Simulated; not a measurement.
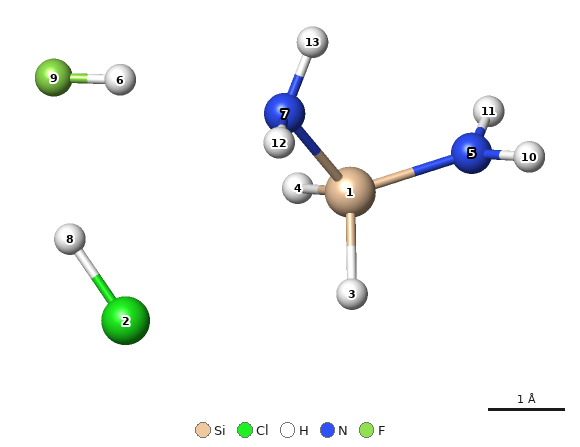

This is the input geometry for a relaxation of SiN$_{2}$H$_{8}$ClF. The picture is a ball-and-stick view, seen at a tilt.

The run was meant to prepare an end point of a later path (reaction) calculation, from a guessed geometry; whether the relaxed structure still is that end point isn't judged here.

Level of theory: RKS PBE0-D4/def2-SVP.

Input file:
```yaml
crystal:
  periodic: [false, false, false]
  atoms:
    - { symbol: Si, position_ang: [-0.689476, -0.17538, -0.655573] }
    - { symbol: Cl, position_ang: [1.455823, -2.570482, 0.548444] }
    - { symbol: H, position_ang: [-0.050861, -1.070555, -1.656136] }
    - { symbol: H, position_ang: [-1.289749, -0.889568, 0.501119] }
    - { symbol: "N", position_ang: [-2.010963, 0.662349, -1.377874] }
    - { symbol: H, position_ang: [1.454113, 0.31529, 1.99584] }
    - { symbol: "N", position_ang: [0.631262, 0.89777, -0.074161] }
    - { symbol: H, position_ang: [1.717682, -1.923274, 1.658762] }
    - { symbol: F, position_ang: [1.804635, -0.051197, 2.757078] }
    - { symbol: H, position_ang: [-1.962439, 1.143309, -2.267352] }
    - { symbol: H, position_ang: [-2.854796, 0.884125, -0.865974] }
    - { symbol: H, position_ang: [1.454959, 0.921122, -0.67088] }
    - { symbol: H, position_ang: [0.339709, 1.856593, 0.106705] }
basis:
  gaussian: { orbitals: def2-SVP }
hamiltonian:
  xc: pbe0
  dispersion: d4
relax:
  f_tol: 0.03
  max_steps: 50
```

Launched with:
```bash
dft run input.yaml --threads 2 --pin off --max-ram 3072MiB --backend cpu --events-out ev --progress --plain --runs-dir out
```

What does the optimiser find from here?

Answer. The atom that moves furthest after the best rigid fit is F9 (1.96 Å). By element the largest moves are F 1.96 Å, H 1.86 Å, Cl 1.20 Å, N 0.97 Å, Si 0.56 Å. Some distances before and after: H6–N7 2.302 → 1.512 Å, H6–F9 0.915 → 1.005 Å, Si1–N7 1.798 → 1.782 Å, Si1–N5 1.723 → 1.713 Å. Among the angles between lasting bonds that change: H4–Si1–N5 104.5° → 118.6°, N5–Si1–N7 114.1° → 105.1°, H3–Si1–N7 105.2° → 113.8°. Among other motions, groups turn about Si1–N7 by about 100°. After 46 accepted moves (49 points after the start) the energy has fallen by 0.620 eV. The largest force component goes from 1.3 to 0.025 eV/Å. The line search rejected the trial steps at points 11, 16, 34 of the run, counted from 0. The forces were under the threshold at step 23 (counted from 0), but the run went on from there. Cost: 2.5 min on 2 threads of Intel(R) Xeon(R) Platinum 8488C (Sapphire Rapids), with other jobs on the host, peak memory 0.29 GiB.

Final geometry:

```xyz
13

Si   -0.4245   -0.0986   -1.1398
Cl    1.8421   -2.1589    1.6041
H    -0.4443    0.1954   -2.6035
H    -0.2982   -1.5677   -0.9220
N    -1.7567    0.7210   -0.4418
H     0.4749    0.4623    1.1150
N     1.0087    0.5435   -0.2978
H     0.9759   -1.2341    1.9521
F     0.0236    0.1824    1.9688
H    -2.6102    0.8925   -0.9577
H    -1.9069    0.6485    0.5601
H     1.8205   -0.0756   -0.2936
H     1.2950    1.4893   -0.5439
```

After the run, drawn alike:

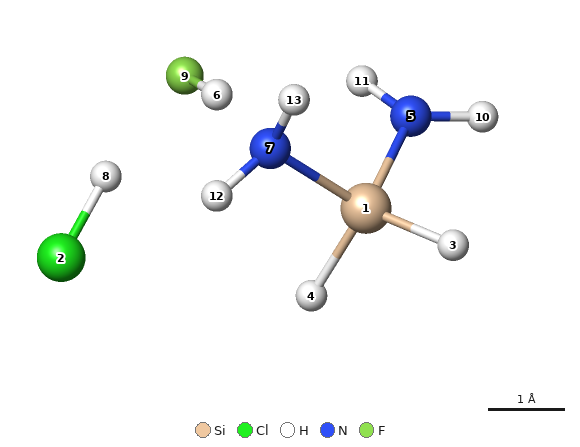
